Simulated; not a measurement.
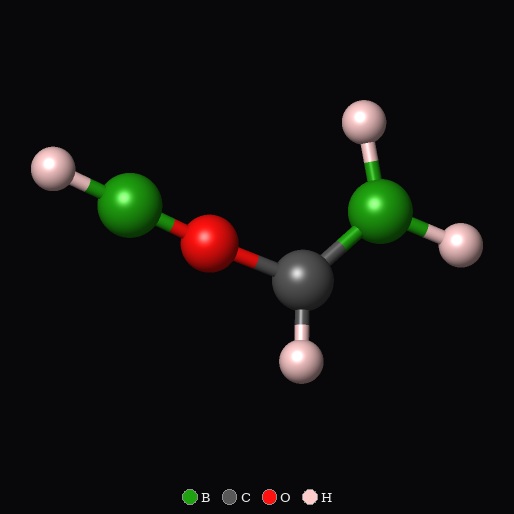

Starting geometry of the run.

Input file:

```yaml
crystal:
  periodic: [false, false, false]
  atoms:
    - {symbol: B, position_ang: [-1.348446, 0.576749, -0.414693]}
    - {symbol: C, position_ang: [-0.259150, -0.394607, -0.592564]}
    - {symbol: B, position_ang: [1.777958, -0.258821, 1.066682]}
    - {symbol: O, position_ang: [0.844930, -0.357701, 0.269187]}
    - {symbol: H, position_ang: [-1.293165, 1.415597, 0.472903]}
    - {symbol: H, position_ang: [-2.298805, 0.525351, -1.175505]}
    - {symbol: H, position_ang: [-0.100312, -1.212707, -1.309839]}
    - {symbol: H, position_ang: [2.685391, -0.162397, 1.823075]}
basis:
  gaussian: {orbitals: def2-TZVP}
hamiltonian: {xc: pbe0, dispersion: d4}
relax: {f_tol: 0.005, max_steps: 200}
```

Command:

```sh
dft run in.yaml --threads 2 --pin off --events-out ev --progress --plain --max-ram 4352MiB
```

Result (its end):

```
845 factors; their error is unknown
mean field -4495.28030770 eV, -165.1985042977 hartree, gradient 5.0e-5 eV, S^2 0.000000; 1 other end points of the search recorded, 0 dependent functions left out
the calculation of the forces begins
reference -4495.28034176 eV, -165.1985055490 hartree; 14, 14 occupied and 134, 134 virtual orbitals, 845 factors
Total energy: -4495.37813371 eV, -165.2020993370 hartree
Atom 0 at    -1.325543     0.568233    -0.408405 Å, force     0.000271    -0.000061     0.000159 eV/Å
Atom 1 at    -0.270748    -0.402070    -0.609319 Å, force     0.000333    -0.000666    -0.000331 eV/Å
Atom 2 at     1.752798    -0.242703     1.055961 Å, force    -0.000947    -0.000009    -0.000459 eV/Å
Atom 3 at     0.854801    -0.370727     0.258733 Å, force     0.000077    -0.000052     0.000015 eV/Å
Atom 4 at    -1.249403     1.382353     0.474109 Å, force    -0.000001     0.000559     0.000644 eV/Å
Atom 5 at    -2.272870     0.539227    -1.141466 Å, force    -0.000309     0.000096    -0.000296 eV/Å
Atom 6 at    -0.111424    -1.209164    -1.309843 Å, force    -0.000133    -0.000178    -0.000313 eV/Å
Atom 7 at     2.630789    -0.133685     1.819476 Å, force     0.000708     0.000311     0.000582 eV/Å
Dipole moment:     1.128003    -0.285629     0.548352 e Å
```

The PBE0-D4/def2-TZVP run behind this (8 atoms in its input) took 18 s on 2 threads of Arm Neoverse V2. The host was shared with other jobs. The program was a development build.
